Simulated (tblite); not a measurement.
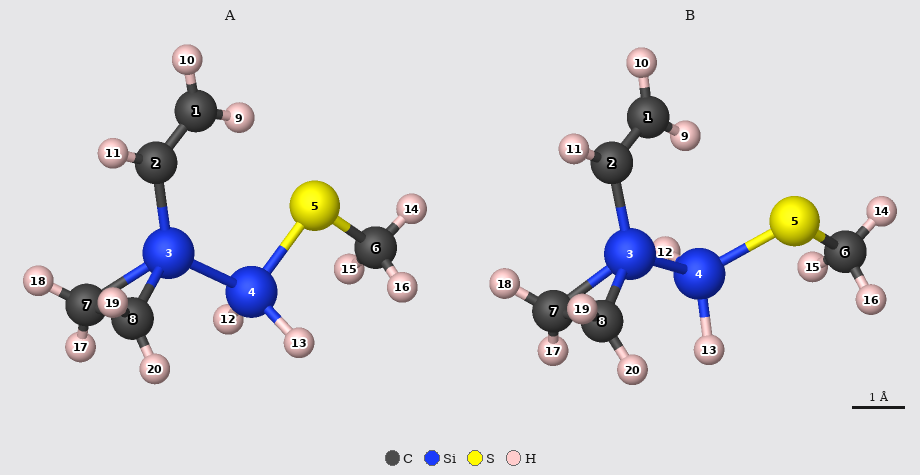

Two geometries of C5H12SSi2, drawn at one scale. One is the start of a relaxation, the other its converged end. The picture is a ball-and-stick view, seen from a free direction.

Theory: tblite, GFN2-xTB geometry optimisation, gas phase. 

Which geometry has the lower energy?

Structure A is the relaxed one. H12 moves most after the best rigid fit: 1.40 Å. By element the largest moves are H 1.40 Å, S 0.73 Å, Si 0.44 Å, C 0.39 Å. Among the contacts that change: Si3–Si4 2.203 → 2.287 Å, Si3–C8 1.838 → 1.899 Å, C8–H19 1.127 → 1.080 Å, C8–H20 1.125 → 1.080 Å. Bond angles that change, for instance: Si3–Si4–H13 106.1° → 116.6°, C2–Si3–Si4 117.0° → 126.7°, Si3–Si4–H12 108.0° → 116.5°. Among other motions, torsion angles change about Si3–Si4 by about 40°, S5–C6 by about 30°. After 149 geometry steps the energy has fallen by 14.3 kcal/mol. Cost: 4.9 s on 1 thread of Intel(R) Xeon(R) Processor @ 2.50GHz, on a shared host.
